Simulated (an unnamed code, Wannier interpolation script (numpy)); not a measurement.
# 1T VSe2 monolayer: anomalous Hall and Nernst conductivities from Wannier functions, part 2 of 2

How large a transverse current does the Berry curvature of 1T VSe2 monolayer drive, and how does it follow the filling?

unnamed code; PBE with U = 3.2 eV on V, plane waves, spinors with spin–orbit coupling; Wannier interpolation.

So far. Step 5 (Topological invariants): The lowest 45 bands and the next ones touch, or come too close for this mesh to tell, so no index of the whole zone is read. Step 6 (Wannier functions): The run wrote the overlaps, projections and energies for the next step.

### 7. Sums over the zone

Level of this step: Wannier interpolation of PBE+U plane-wave DFT on spinors with spin-orbit coupling, norm-conserving fully relativistic potentials; rigid bands, intrinsic parts; majority spin along the axis (Wannier interpolation script (numpy)).

Now the model is summed over the zone. Several meshes show the convergence; the finer ones use the symmetry of the state to skip equivalent points.

A script picks the subspace from the projections, lowers the spread by a short descent, and takes spin and orbital operators from the orthonormalised projections. Pairs of states closer than 0.02 eV are damped in the spin and orbital sums (the key broadening serves the optics alone). Meshes are rounded to multiples of the Wannier mesh, and the results are averaged over the point group, which imposes its zeros and equalities. The tops of the windows are set anew from the energies on the Wannier mesh. The cell holds 16.1 Å along the normal, vacuum included. Logs give S/cm of that cell; tables and results give the sheet's conductance, and components with a current or field along the normal have no meaning. The axis is that of the majority spin, which the programs print as a positive magnetization.

File berry.in:

```
seed = w
model = projections
fermi_energy = -0.12221
temperature = 100
threads = 4
electrons = 17
moments = 0.000 -0.000 1.651  -0.000 -0.000 -0.183  -0.000 0.000 -0.183
meshes = 55 55 1  115 115 1  175 175 1
reduce_mesh = true
outer_window = -13.57 11.51
frozen_window = -13.57 2.88
subspace_iterations = 15
spread_steps = 150
start = atomic
broadening = 0.1
plane = -0.5 -0.5 -0.0  1 0 0  0 1 0
plane_points = 61
node_window = 0.2
node_mesh = 14
tight_binding_limit = true
bands_file = bands.tsv
path = 0 0 0  0.5 0 0  0.33333333 0.33333333 0  0 0 0
check_window = 1.5
```

Started as:

```console
$ python berry.py berry.in
```

The log of the run:

```text
Wannier interpolation of Berry-phase quantities

 bands 78, functions 28, k-points 25 (5 5 1), neighbours 8
 states in the outer window: 44 to 49; frozen: 20 to 22
 subspace: Omega_I = 34.6121 A^2 after 15 iterations; least singular value of the projections 3.18e-01; spread descent 102 steps; share on the trial orbitals 0.9869
 total spread 40.9203 A^2
   n      centre (A)                     spread (A^2)
   1    0.0000    0.0000    8.0750     4.1838
   2    0.0000    0.0000    8.0750     4.5673
   3    0.0000    0.0000    8.0750     0.9087
   4    0.0000    0.0000    8.0750     1.1603
   5    0.0000    0.0000    8.0750     0.8247
   6    0.0000    0.0000    8.0750     0.9062
[...]
sums are averaged over 12 operations of the point group (6 with time reversal)
 Fermi level of the model for 17 electrons at 100 K: -0.0933 eV (+29 meV from the typed one)

 bands on the path within 1.5 eV of the Fermi level: miss against the run's own, r.m.s. 9.4 meV, largest 41 meV (519 levels)
 model ready after 3 s

 anomalous Hall conductivity at the Fermi level (S/cm)
   mesh            T = 0: yz          zx          xy    |  T: yz          zx          xy       seconds   points summed
   55   55    1          0.0         0.0        66.7  |         0.0         0.0        66.7       1.1      3025
  115  115    1          0.0         0.0        66.7  |         0.0         0.0        65.6       0.5      1400
  175  175    1          0.0         0.0        65.8  |         0.0         0.0        65.8       1.0      3000
 mesh 55 55 1: spin Hall z:xy x:yz y:zx      38.4       2.4      -8.3; orbital     302.4      32.6     288.1; Nernst   0.000   0.000   0.045
 mesh 115 115 1: spin Hall z:xy x:yz y:zx      38.2       2.3      -8.3; orbital     301.3      33.1     288.3; Nernst   0.000   0.000   0.043
 mesh 175 175 1: spin Hall z:xy x:yz y:zx      38.2       2.3      -8.3; orbital     301.7      33.0     288.3; Nernst   0.000   0.000   0.036
 without the off-diagonal position elements, mesh 115 115 1, at T:         0.0         0.0        66.0
 largest part removed by the averaging on the shifted mesh 55 55 1 (noise of model and mesh): ahc 0, shc 2, ohc 5

 at the Fermi level, T = 100 K: states below 17.001, density of states 1.386 /eV a cell
 anomalous Nernst conductivity yz zx xy (A/(m K)):     0.000     0.000     0.036
 plasma energies xx yy zz (eV):    2.278    2.278    0.000
 spin moment of the model (muB):    0.000    0.000    1.411
 orbital moment about the atoms (muB):   0.0000   0.0000  -0.0969
 spin Hall conductivity ((hbar/e) S/cm); rows current, columns field
   x         1.8        0.0        0.0
             0.0       -1.8        2.3
             0.0        8.3        0.0
   y         0.0       -1.8       -2.3
            -1.8        0.0        0.0
            -8.3        0.0        0.0
   z         0.0       38.2        0.0
           -38.2        0.0        0.0
             0.0        0.0        0.0
 orbital (atom-centred) Hall conductivity ((hbar/e) S/cm); rows current, columns field
   x       102.1        0.0        0.0
             0.0     -102.1       33.0
             0.0     -288.3        0.0
   y         0.0     -102.1      -33.0
          -102.1        0.0        0.0
           288.3        0.0        0.0
   z         0.0      301.7        0.0
          -301.7        0.0        0.0
             0.0        0.0        0.0
[...]
curvature map on 61 x 61 points: largest |Omega| x y z (A^2)        0.6        0.6       10.8

 touching points of neighbouring bands within 0.2 eV: 0 found (0 s; the search isn't exhaustive)
    k (fractional)              lower band  E-EF (eV)  Chern number

 done after 7 s
```

It took 7.9 s on 4 threads of Arm Neoverse V2, shared host; peak memory 0.15 GiB; 17 s of CPU time.

Counting electrons on the dense mesh moves the Fermi energy by +29 meV from the typed one; the mesh and smearing of the self-consistent run and the miss of the model all enter. All sums of the script use the moved value.

The model follows the run's bands within 1.5 eV of the Fermi energy to 9.4 meV r.m.s. and 41 meV at worst, inside the 50 and 400 meV that were set as limits.

Wannier model against the run's bands. The electronic bands at the labelled points (eV, zero at the Fermi level of the self-consistent run; # counts the bands kept):

```csv
point,#10,#11,#12,#13,#14,#15,#16,#17
Γ,-0.88,0.79,1.09,1.11,1.20,1.41,2.42,3.15
M,-1.33,-1.19,-0.59,-0.38,-0.27,1.62,2.06,3.02
K,-1.75,-1.52,-1.49,-0.28,-0.14,1.58,2.63,2.68
Γ,-0.88,0.79,1.09,1.11,1.20,1.41,2.42,3.15
```

The same for DFT:

```csv
point,#10,#11,#12,#13,#14,#15,#16,#17
Γ,-0.88,0.79,1.09,1.11,1.20,1.41,2.42,3.14
M,-1.34,-1.19,-0.59,-0.39,-0.27,1.62,2.07,3.04
K,-1.77,-1.54,-1.51,-0.29,-0.15,1.58,2.59,2.63
Γ,-0.88,0.79,1.09,1.11,1.20,1.41,2.42,3.14
```

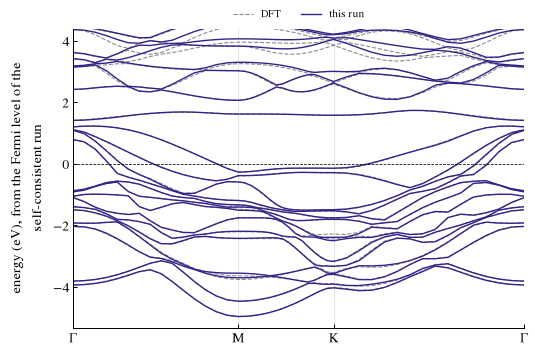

Electronic bands along the path; dashed: DFT.

On the meshes from coarse to fine the Hall conductance at 100 K reads 0.278, 0.274 and 0.274 e²/h. The last step changes it by under 1 %, so at the Fermi energy the sum has settled for this model.

On the meshes from coarse to fine the spin Hall component z:xy at 100 K reads 0.160, 0.159 and 0.159 (hbar/e) e²/h. The last step changes it by under 1 %, so at the Fermi energy the sum has settled for this model.

T = 100 K, mesh [175, 175, 1]. The anomalous Hall conductivity, xy by shift of the Fermi energy, zero at the neutral filling:

```csv
shift of the Fermi energy (eV),"anomalous Hall conductivity, xy (e²/h)"
-1.4,0.509
-1.2,2.72
-1.0,1.78
-0.8,-0.305
-0.6,-1.17
-0.4,-0.469
-0.2,1.42
0.0,0.274
0.2,0.236
0.4,0.268
0.6,0.284
0.8,-0.018
1.0,-0.674
1.2,-1.01
1.4,-0.708
```

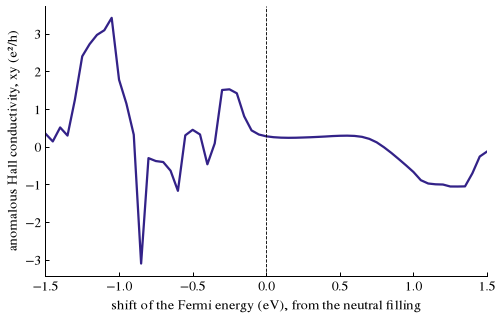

Anomalous Hall conductivity, xy against shift of the Fermi energy.

T = 100 K, mesh [175, 175, 1]. Table of anomalous Nernst conductivity, xy by shift of the Fermi energy, zero at the neutral filling:

```
shift of the Fermi energy (eV)  anomalous Nernst conductivity, xy (nA/K)
                         -1.50                                    -0.023
                         -1.25                                    -0.969
                         -1.00                                      4.54
                         -0.75                                     0.108
                         -0.50                                    -0.011
                         -0.25                                     0.181
                          0.00                                    0.0580
                          0.25                                    -0.005
                          0.50                                     -0.01
                          0.75                                     0.223
                          1.00                                     0.367
                          1.25                                     0.008
                          1.50                                    -0.153
```

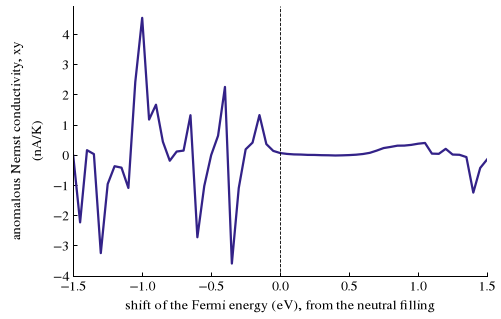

Anomalous Nernst conductivity, xy against shift of the Fermi energy.

Bands and moments of 0 K. The anomalous Nernst conductivity, xy by T:

| T (K) | anomalous Nernst conductivity, xy (nA/K) |
| --- | --- |
| 50 | 0.027 |
| 100 | 0.058 |
| 150 | 0.095 |
| 200 | 0.141 |
| 300 | 0.279 |
| 400 | 0.491 |
| 500 | 0.73 |

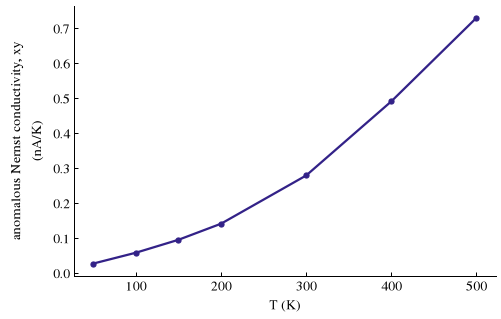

Anomalous Nernst conductivity, xy, plotted against T.

T = 100 K, mesh [175, 175, 1]. Table of spin Hall conductivity, z:xy by shift of the Fermi energy, zero at the neutral filling:

```
shift of the Fermi energy (eV)  spin Hall conductivity, z:xy ((hbar/e) e²/h)
                         -1.50                                         0.047
                         -1.25                                        -0.926
                         -1.00                                          0.11
                         -0.75                                         0.599
                         -0.50                                         0.677
                         -0.25                                        -0.424
                          0.00                                         0.159
                          0.25                                         0.252
                          0.50                                         0.364
                          0.75                                         0.421
                          1.00                                         0.374
                          1.25                                         0.532
                          1.50                                         0.066
```

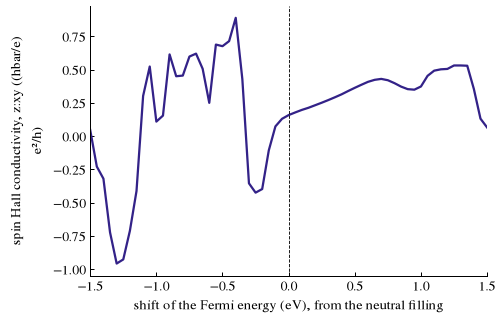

Spin Hall conductivity, z:xy, plotted against shift of the Fermi energy.

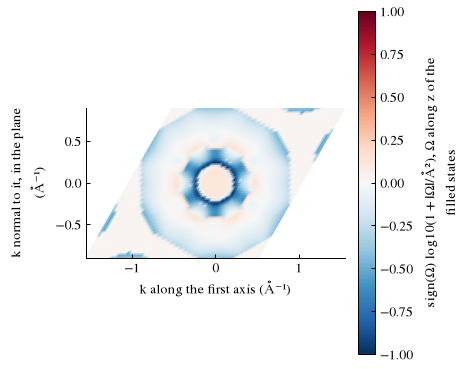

Sign(Ω) log10(1 + |Ω|/Å²), Ω along z of the filled states over k along [1.0, 0.0, 0.0] and k along [0.0, 1.0, 0.0].

### 8. A changed input

The frozen window is ended under the Fermi energy on purpose, to show what it protects.

File berry.in:

```
seed = w
model = projections
fermi_energy = -0.12221
temperature = 100
threads = 4
electrons = 17
moments = 0.000 -0.000 1.651  -0.000 -0.000 -0.183  -0.000 0.000 -0.183
meshes = 55 55 1  115 115 1
reduce_mesh = true
outer_window = -13.57 11.51
subspace_iterations = 15
spread_steps = 150
start = atomic
broadening = 0.1
frozen_window = -13.57 -0.62
bands_file = bands.tsv
path = 0 0 0  0.5 0 0  0.33333333 0.33333333 0  0 0 0
check_window = 1.5
```

Started as:

```console
$ python berry.py berry.in
```

The log of the run:

```text
Wannier interpolation of Berry-phase quantities

 bands 78, functions 28, k-points 25 (5 5 1), neighbours 8
 states in the outer window: 44 to 49; frozen: 14 to 17
 subspace: Omega_I = 33.3242 A^2 after 15 iterations; least singular value of the projections 3.19e-01; spread descent 150 steps; share on the trial orbitals 0.9890
 total spread 38.9756 A^2
   n      centre (A)                     spread (A^2)
   1   -0.0003    0.0000    8.0748     4.0926
   2   -0.0011   -0.0001    8.0750     4.5290
   3   -0.0001   -0.0001    8.0748     0.7720
   4   -0.0003    0.0000    8.0750     0.7881
   5    0.0000    0.0000    8.0749     0.7877
   6    0.0004    0.0000    8.0750     0.8561
[...]
sums are averaged over 12 operations of the point group (6 with time reversal)
 Fermi level of the model for 17 electrons at 100 K: -0.0372 eV (+85 meV from the typed one)

 bands on the path within 1.5 eV of the Fermi level: miss against the run's own, r.m.s. 46.5 meV, largest 119 meV (502 levels)
 model ready after 3 s

 anomalous Hall conductivity at the Fermi level (S/cm)
   mesh            T = 0: yz          zx          xy    |  T: yz          zx          xy       seconds   points summed
   55   55    1          0.0         0.0        66.9  |         0.0         0.0        68.2       1.1      3025
  115  115    1          0.0         0.0        68.9  |         0.0         0.0        67.9       0.5      1400
 mesh 55 55 1: spin Hall z:xy x:yz y:zx      44.8       3.1      -9.2; orbital     287.6      26.1     311.7; Nernst   0.000   0.000   0.044
 mesh 115 115 1: spin Hall z:xy x:yz y:zx      44.9       3.4      -9.2; orbital     289.8      26.1     312.6; Nernst   0.000   0.000   0.038
 largest part removed by the averaging on the shifted mesh 55 55 1 (noise of model and mesh): ahc 0, shc 4, ohc 8

 at the Fermi level, T = 100 K: states below 17.002, density of states 1.329 /eV a cell
 anomalous Nernst conductivity yz zx xy (A/(m K)):     0.000     0.000     0.038
 plasma energies xx yy zz (eV):    2.261    2.261    0.000
 spin moment of the model (muB):    0.000    0.000    1.407
 orbital moment about the atoms (muB):   0.0000   0.0000  -0.0973
 spin Hall conductivity ((hbar/e) S/cm); rows current, columns field
   x        -1.1        0.0        0.0
             0.0        1.1        3.4
             0.0        9.2        0.0
   y         0.0        1.1       -3.4
             1.1        0.0        0.0
            -9.2        0.0        0.0
   z         0.0       44.9        0.0
           -44.9        0.0        0.0
             0.0        0.0        0.0
 orbital (atom-centred) Hall conductivity ((hbar/e) S/cm); rows current, columns field
   x       111.8        0.0        0.0
             0.0     -111.8       26.1
             0.0     -312.6        0.0
   y         0.0     -111.8      -26.1
          -111.8        0.0        0.0
           312.6        0.0        0.0
   z         0.0      289.8        0.0
          -289.8        0.0        0.0
             0.0        0.0        0.0
[...]
done after 5 s
```

It took 5.4 s on 4 threads; peak memory 0.15 GiB.

Read from the output:

```
gauge-invariant spread                             : 33.32 Å²
miss along the path near the Fermi energy, r.m.s.  : 0.04649 eV
miss along the path near the Fermi energy, largest : 0.1190 eV
total spread                                       : 38.98 Å²
```

The miss along the path goes from 9.4 to 46 meV r.m.s. This model isn't held to the run's states at the Fermi energy, so its sums don't count.

### 9. A changed input

One choice of the model is changed to see whether the results hang on it: neither subspace iterations nor spread descent (projections alone).

Changes to berry.in since step 8:

```diff
@@ -10,7 +10,7 @@
 outer_window = -13.57 11.51
-subspace_iterations = 15
-spread_steps = 150
+frozen_window = -13.57 2.88
 start = atomic
 broadening = 0.1
-frozen_window = -13.57 -0.62
+spread_steps = 0
+subspace_iterations = 0
 bands_file = bands.tsv
```

Started as:

```console
$ python berry.py berry.in
```

The log of the run:

```text
Wannier interpolation of Berry-phase quantities

 bands 78, functions 28, k-points 25 (5 5 1), neighbours 8
 states in the outer window: 44 to 49; frozen: 20 to 22
 subspace: Omega_I = 36.1342 A^2 [...]; least singular value of the projections 3.27e-01; [...]; share on the trial orbitals 0.9935
 total spread 47.8730 A^2
   n      centre (A)                     spread (A^2)
   1    0.0000    0.0000    8.0750     4.7895
   2    0.0000    0.0000    8.0750     5.2225
   3    0.0000    0.0000    8.0750     0.9059
   4    0.0000    0.0000    8.0750     1.1948
   5    0.0000    0.0000    8.0750     0.8225
   6    0.0000    0.0000    8.0750     0.8960
[...]
sums are averaged over 12 operations of the point group (6 with time reversal)
 Fermi level of the model for 17 electrons at 100 K: -0.1045 eV (+18 meV from the typed one)

 bands on the path within 1.5 eV of the Fermi level: miss against the run's own, r.m.s. 13.0 meV, largest 46 meV (526 levels)
 model ready after 1 s

 anomalous Hall conductivity at the Fermi level (S/cm)
   mesh            T = 0: yz          zx          xy    |  T: yz          zx          xy       seconds   points summed
   55   55    1          0.0         0.0        65.5  |         0.0         0.0        65.7       1.1      3025
  115  115    1          0.0         0.0        65.6  |         0.0         0.0        65.8       0.5      1400
 mesh 55 55 1: spin Hall z:xy x:yz y:zx      37.9       2.8      -8.5; orbital     308.9      -3.1     278.3; Nernst   0.000   0.000   0.042
 mesh 115 115 1: spin Hall z:xy x:yz y:zx      37.8       2.8      -8.5; orbital     309.7      -3.1     278.6; Nernst   0.000   0.000   0.040
 largest part removed by the averaging on the shifted mesh 55 55 1 (noise of model and mesh): ahc 0, shc 0, ohc 2

 at the Fermi level, T = 100 K: states below 16.996, density of states 1.399 /eV a cell
 anomalous Nernst conductivity yz zx xy (A/(m K)):     0.000     0.000     0.040
 plasma energies xx yy zz (eV):    2.188    2.188    0.000
 spin moment of the model (muB):    0.000    0.000    1.409
 orbital moment about the atoms (muB):   0.0000   0.0000  -0.0984
 spin Hall conductivity ((hbar/e) S/cm); rows current, columns field
   x         3.6        0.0        0.0
             0.0       -3.6        2.8
             0.0        8.5        0.0
   y         0.0       -3.6       -2.8
            -3.6        0.0        0.0
            -8.5        0.0        0.0
   z         0.0       37.8        0.0
           -37.8        0.0        0.0
             0.0        0.0        0.0
 orbital (atom-centred) Hall conductivity ((hbar/e) S/cm); rows current, columns field
   x       105.1        0.0        0.0
             0.0     -105.1       -3.1
             0.0     -278.6        0.0
   y         0.0     -105.1        3.1
          -105.1        0.0        0.0
           278.6        0.0        0.0
   z         0.0      309.7        0.0
          -309.7        0.0        0.0
             0.0        0.0        0.0
[...]
done after 2 s
```

The job ended after 2.5 s (4 threads; peak memory 0.15 GiB; 7.2 s of CPU time).

This step gave:

```yaml
gauge_invariant_spread: 36.13 Å²
miss_along_the_path_near_the_fermi_energy_r_m_s: 0.01304 eV
miss_along_the_path_near_the_fermi_energy_largest: 0.04560 eV
total_spread: 47.87 Å²
```

On the same mesh the Hall value goes from 0.274 to 0.274 e²/h, a change of 0.36 %, so on this mesh it hardly hangs on this choice. The Nernst value goes from 0.070 to 0.065 nA/K.

### 10. A check by hand

The log gives 65.8 S/cm for a cell 16.15 Å high. A sheet's conductance is that value times the height: 65.8 S/cm × 16.15×10⁻⁸ cm = 1.063×10⁻⁵ S. One quantum is e²/h = 3.874×10⁻⁵ S, so the sheet carries 0.274 e²/h, whatever the vacuum.

### 11. What came out

- state: ferromagnetic
- anomalous Hall conductivity at 100 K, σ_xy: 0.274 e²/h
- anomalous Nernst conductivity at 100 K, α_xy: 0.058 nA/K
- spin Hall conductivity z:xy (spin:current,field) at 100 K: 0.159 (hbar/e) e²/h
- Wannier functions: 28, miss along the path 9.4 meV r.m.s. near the Fermi energy

What this shows: At 100 K the intrinsic Hall conductivity of the sheet is 0.274 e²/h. The spin Hall conductivity z:xy is 0.159 (hbar/e) e²/h. A shift of the Fermi energy by ±0.1 eV moves the largest component between 0.238 and 0.431 e²/h, so doping, disorder or another functional can change it much. The curvature on the map reaches about 11 Å². In the results only the spin Hall component with the spin along the moments is given; where spin–orbit splittings are small, it also hangs on the damping of close pairs (0.02 eV here). Only the intrinsic part is computed; wherever there are carriers, scattering adds side-jump and skew parts of either sign. The typed magnetic state was kept; it was not shown to be the lowest, and a real sample may order otherwise.

[Logs and program files are shortened in this print: banners, set-up blocks, solver, clock and traceback lines can be left out without a mark of their own.]

[Logs are printed without paths, hosts, clocks, repeated set-up lines and the standing remarks that a program may print on its own settings, such as how far it seeks lower states.]

[Hosts, paths, dates, database ids (printed as entryN), source tags and the programs' standing remarks are cut or masked in the printed files.]

[Where a cell is said to come from a database of computed structures, the database is the Materials Project.]

[Lattice constants of own cells that a recipe calls measured were typed without a cited source.]
